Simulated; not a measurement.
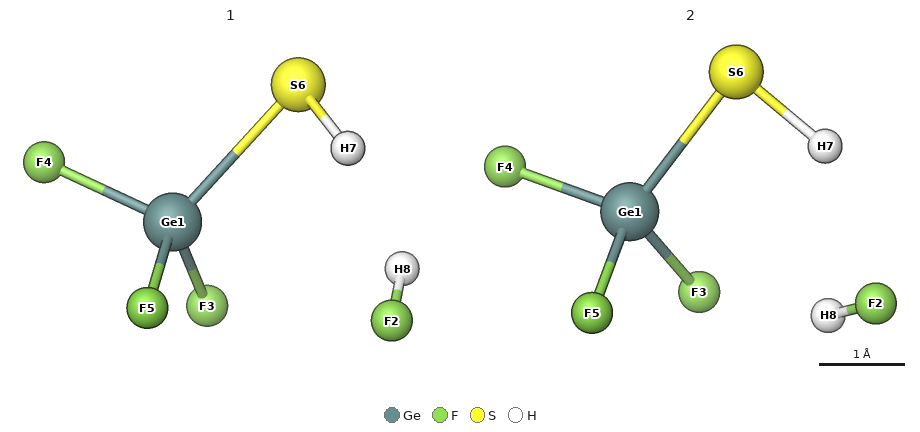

Two geometries of GeH2SF4, drawn at one scale. One is the start of a relaxation, the other its converged end. A ball-and-stick model, seen from a free direction.

Computed with an electronic-structure code, RKS BLYP-D4/def2-SVP. Settings: no spin polarisation; force threshold 0.03 eV/Å; at most 50 steps.

Which geometry has the lower energy?

Answer. Structure 2 is the relaxed one. The run was meant to prepare an end point of a later path (reaction) calculation, from a guessed geometry; whether the relaxed structure still is that end point isn't judged here. After 12 accepted moves (13 points after the start) the energy has fallen by 6.66 kcal/mol. The largest force component goes from 0.46 to 0.0073 eV/Å. The line search rejected the trial step at point 2 of the run, counted from 0. H8 moves most after the best rigid fit: 0.69 Å. By element the largest moves are H 0.69 Å, S 0.55 Å, F 0.49 Å, Ge 0.19 Å. Near-neighbour distances that change, for instance: Ge1–S6 2.244 → 2.199 Å, Ge1–F3 1.744 → 1.781 Å, F2–H8 0.935 → 0.954 Å, S6–H7 1.366 → 1.376 Å. Among the angles between lasting bonds that change: F3–Ge1–F5 109.0° → 103.0°, F4–Ge1–S6 109.2° → 112.9°, F5–Ge1–S6 114.4° → 117.4°. Among other motions, groups turn about Ge1–S6 by about 55°. Cost: 15 s on 4 threads of Intel(R) Xeon(R) Platinum 8375C CPU @ 2.90GHz (Ice Lake) (shared host), peak memory 0.2 GiB.

Limits of the set-up: the start holds two separate molecules, 2.3 Å apart at their closest, whose relative position is a soft coordinate.
